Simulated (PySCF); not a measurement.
| atom | x (Å) | y (Å) | z (Å) |
| --- | --- | --- | --- |
| C | -1.9420 | 0.0854 | 0.4571 |
| C | -0.4630 | -0.2040 | 0.6026 |
| S | 0.4617 | 0.8226 | -0.5956 |
| C | 2.0730 | 0.0230 | -0.3763 |
| O | -0.0271 | 0.4027 | -1.9542 |
| H | -2.1739 | 1.1350 | 0.6960 |
| H | -2.2538 | -0.1075 | -0.5796 |
| H | -2.5328 | -0.5555 | 1.1278 |
| H | -0.0754 | 0.0218 | 1.6097 |
| H | -0.2306 | -1.2513 | 0.3508 |
| H | 2.4606 | 0.1935 | 0.6383 |
| H | 1.9614 | -1.0491 | -0.5930 |
| H | 2.7413 | 0.4814 | -1.1174 |

Geometry: PBE0-D3(BJ)/def2-SVP.

Level of theory: PySCF 2.14.0, PBE0/pcSseg-1, SCF density, gas phase, non-relativistic.

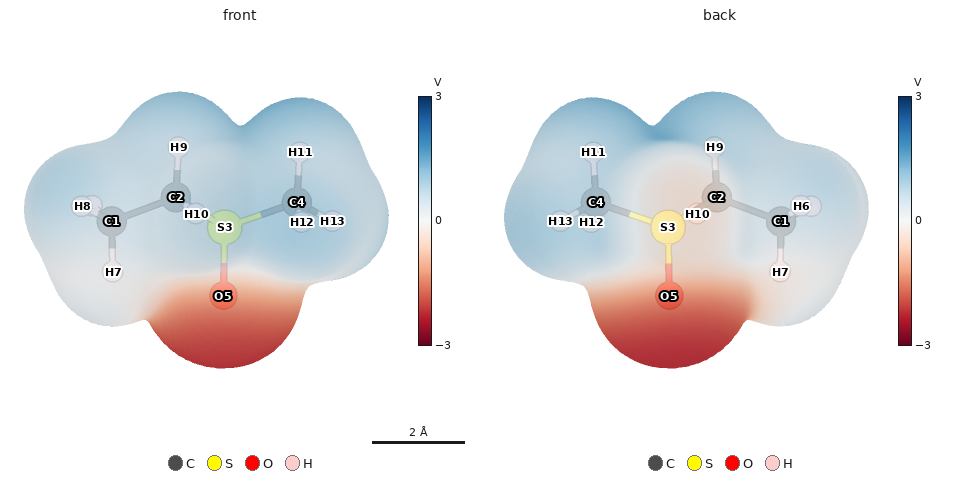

C3H8OS. The molecular electrostatic potential painted on the density surface at 0.002 e/bohr³, seen from the front and from behind; the colour scale runs from red (negative) to blue (positive).

Describe the electrostatic potential map.

The most negative region (about −2.3 V) lies over O5, the most positive (about +1.4 V) over S3, H9 and H11. O5 is a likely acceptor of a hydrogen bond.

What dipole moment does the calculation give?

Its dipole moment is 3.95 D.

Time and hardware: the PBE0/pcSseg-1 NMR shielding run behind this (13 atoms in its input) took 14 s of wall time on one thread (processor not recorded).
